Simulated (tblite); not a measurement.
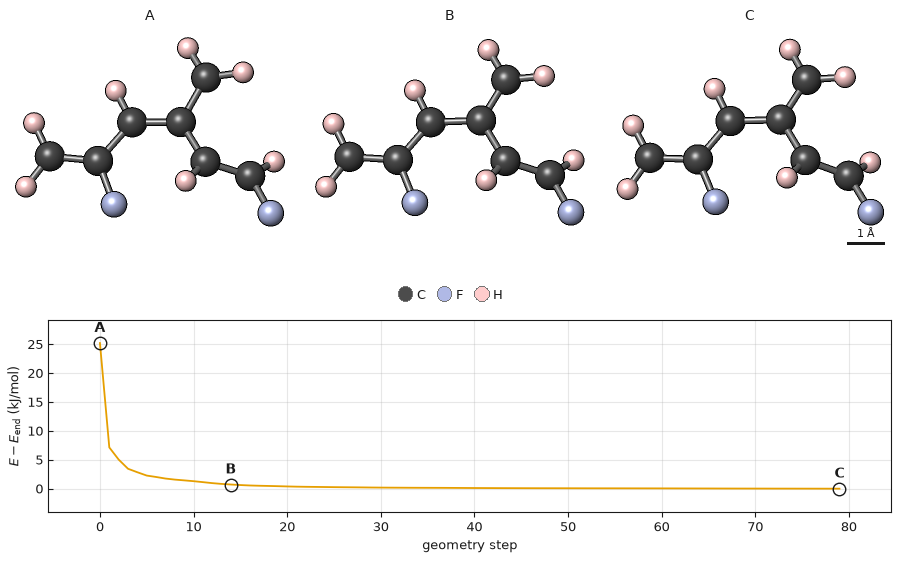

Frames of a relaxation of C7H7F2 (multiplicity 2), marked on the history of the run. The picture is a ball-and-stick view, seen at a tilt.

Level of theory: GFN2-xTB geometry optimisation, gas phase (tblite 0.8.0). 

**What happens along the run?**

An H atom moves most after the best rigid fit: 0.17 Å. By element the largest moves are H 0.17 Å, C 0.09 Å, F 0.08 Å. Among the contacts that change: C–C 1.458 → 1.362 Å, C–C 1.362 → 1.414 Å, C–C 1.444 → 1.404 Å, C–C 1.453 → 1.468 Å. Bond angles that change, for instance: C–C–C 116.2° → 119.6°, C–C–C 123.2° → 125.4°. Over 79 geometry steps the energy falls by 25.2 kJ/mol. From step 0 to 14: an H atom moves most (0.12 Å), energy −24.5 kJ/mol. From step 14 to 79: an H atom moves most (0.14 Å), energy −0.72 kJ/mol.

```tsv
step	E − E(0), kJ/mol
0	0.00
1	-18.06
2	-20.17
3	-21.76
4	-22.37
5	-22.94
6	-23.18
7	-23.45
8	-23.64
9	-23.77
10	-23.91
14	-24.49
17	-24.70
21	-24.86
25	-24.94
28	-24.99
32	-25.04
35	-25.06
39	-25.09
43	-25.11
46	-25.13
50	-25.14
54	-25.15
57	-25.15
61	-25.16
64	-25.17
68	-25.18
72	-25.19
75	-25.20
79	-25.21
```

Timing: the GFN2-xTB geometry optimisation behind this (16 atoms in its input) took 0.39 s of wall time on one thread of Arm Neoverse V2, with a peak memory of 0.18 GiB. The host was shared with other jobs, which can slow a run.
